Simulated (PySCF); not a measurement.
**C2H9FN2Si2: density, localisation and related maps**

Input

```
{"job": {"kind": "nmr", "xc": "PBE0", "basis": "pcSseg-1"}, "charge": 0, "multiplicity": 1}
C      3.467796     0.344125     0.286110
N      2.273801     0.681238     0.175360
Si     0.782255     0.176850     0.865927
F      0.091911     1.597708     1.214302
C     -0.198871    -0.678120    -0.497828
Si    -2.073651    -0.752529    -0.133598
N     -2.822285     0.754747     0.227457
H      4.215336     0.814804    -0.348405
H      3.843780    -0.402908     0.991714
H      0.776703    -0.516418     2.148174
H     -0.035682    -0.143504    -1.434235
H      0.185424    -1.684726    -0.653460
H     -2.291745    -1.591800     1.047037
H     -2.765591    -1.259200    -1.321884
H     -2.985920     1.400267    -0.528906
H     -2.470859     1.268411     1.020758
```

Run with:

```sh
OMP_NUM_THREADS=1 python probes_run.py task.json out
```

Geometry: GFN2-xTB.

Level of theory: PBE0/pcSseg-1, SCF density, gas phase, non-relativistic in PySCF.

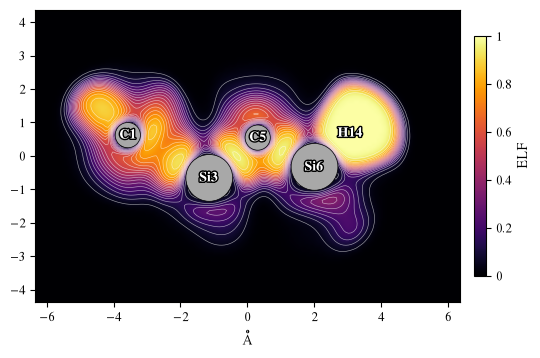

Figure 1. ELF on the plane of atoms Si3, C5 and Si6. Grey discs cover the atomic cores.

Question: Describe what can be read from this map.

Answer:
- The section cuts through C, Si and H sites.
- C–Si (1.89 Å): the ELF peaks at about 0.95 between the atoms: localised, covalent bonding.
- Si–H (1.47 Å): the ELF climbs to about 1 towards the hydrogen, as it does in any bond to H.

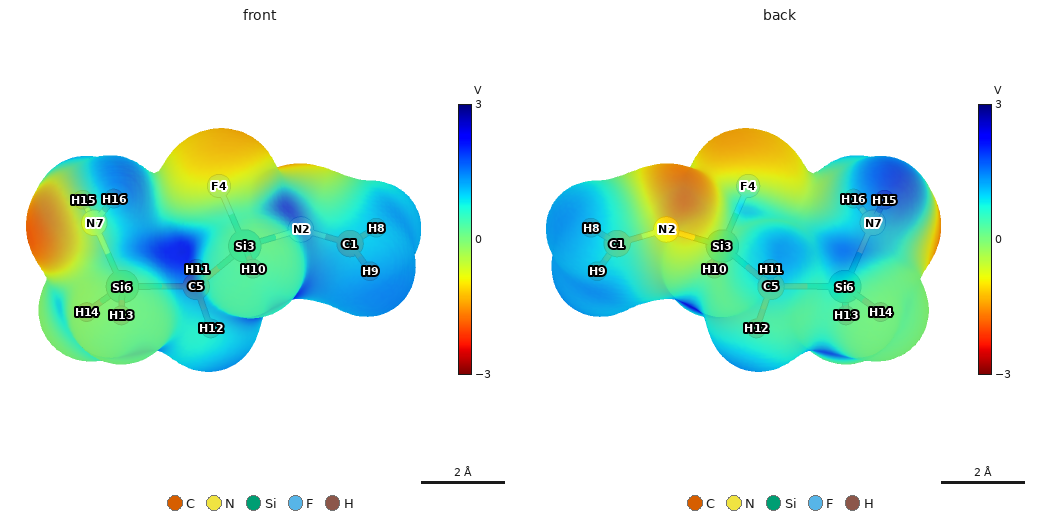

Figure 2. The electrostatic potential painted on the density surface at 0.004 e/bohr³, seen from the front and from behind; red is negative and blue positive.

Question: Describe the electrostatic potential map.

Answer: The most negative region (about −1.9 V) lies over N7, the most positive (about +2.3 V) over Si3 and Si6. N7 is a likely acceptor of a hydrogen bond.

Question: What dipole moment does the calculation give?

Answer: Its dipole moment is 2.88 D.

Time and hardware: the PBE0/pcSseg-1 NMR shielding run behind this (16 atoms in its input) took 59 s of wall time on one thread of Arm Neoverse N1, with a peak memory of 0.81 GiB. The host was shared, so the time is rough.
